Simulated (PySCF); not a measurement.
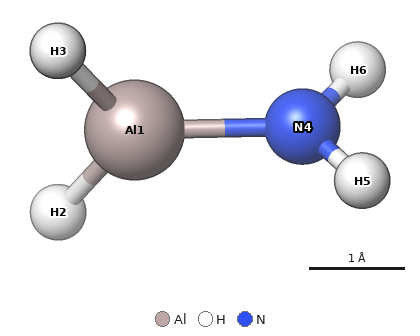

*The input geometry (ball-and-stick view, seen at an oblique angle; atoms are numbered from 1 in the order of the input). Sticks mark near contacts.*

Bond lengths as drawn: Al–H 1.54 Å, Al–N 1.78 Å and H–N 1.01 Å.

# AlNH₄: single-point calculation

The run: single-point calculation of AlNH₄ (AlH2(NH2)), multiplicity 3. Method and program: CCSD(T)/STO-6G, ROHF (PySCF 2.14.0).

The geometry is that of the parent species in another charge or spin state. The geometry comes from this level: GFN2-xTB.

Output
```
converged SCF energy = -297.340092638601

WARN: RCCSD method does not support ROHF method. ROHF object is converted to UHF object and UCCSD method is called.

E(UCCSD) = -297.4414647918684  E_corr = -0.1013721532677527
UCCSD(T) correction = -0.00111026159457171
E = -297.4425750535 Eh
```

This output came from the following input.

Input file (calc.py)
```python
from pyscf import gto, cc

mol = gto.M(
    atom='''
Al     0.777093     1.341290     0.007729
H      3.687120     1.425024     0.076005
H     -0.600064     3.908993    -0.038872
N     -0.902836    -1.562822    -0.012642
H     -1.519019    -2.528321    -1.549141
H     -1.442296    -2.584182     1.516921
''',
    verbose=3,
    basis='sto-6g',
    spin=2,
    unit='bohr',
    max_memory=1860,
)

mf = mol.ROHF()
mf.conv_tol = 1e-10
mf.kernel()
if not mf.converged:
    mf = mf.newton().run(mf.mo_coeff, mf.mo_occ)

mycc = cc.CCSD(mf, frozen=6)
mycc.kernel()
e_t = mycc.ccsd_t()
e_tot = mycc.e_tot + e_t
print('E = %.10f Eh' % e_tot)
```

Command:
```bash
OMP_NUM_THREADS=1 python calc.py
```

Key numbers

```tsv
quantity	value
outcome	converged
total energy	−297.442575 hartree
SCF energy	−297.340093 hartree
correlation energy	−0.102482 hartree
(T) correction	−0.001110 hartree
basis functions	18
T1 diagnostic	0.032
⟨S²⟩	2.000
hardware	1 thread of Intel Xeon @ 2.50GHz (Skylake/Cascade Lake), 16 GiB of memory available, shared host
wall time	1.9 s
peak memory	0.12 GiB
```

Also noted for this run: ROHF orbitals without semicanonical step.
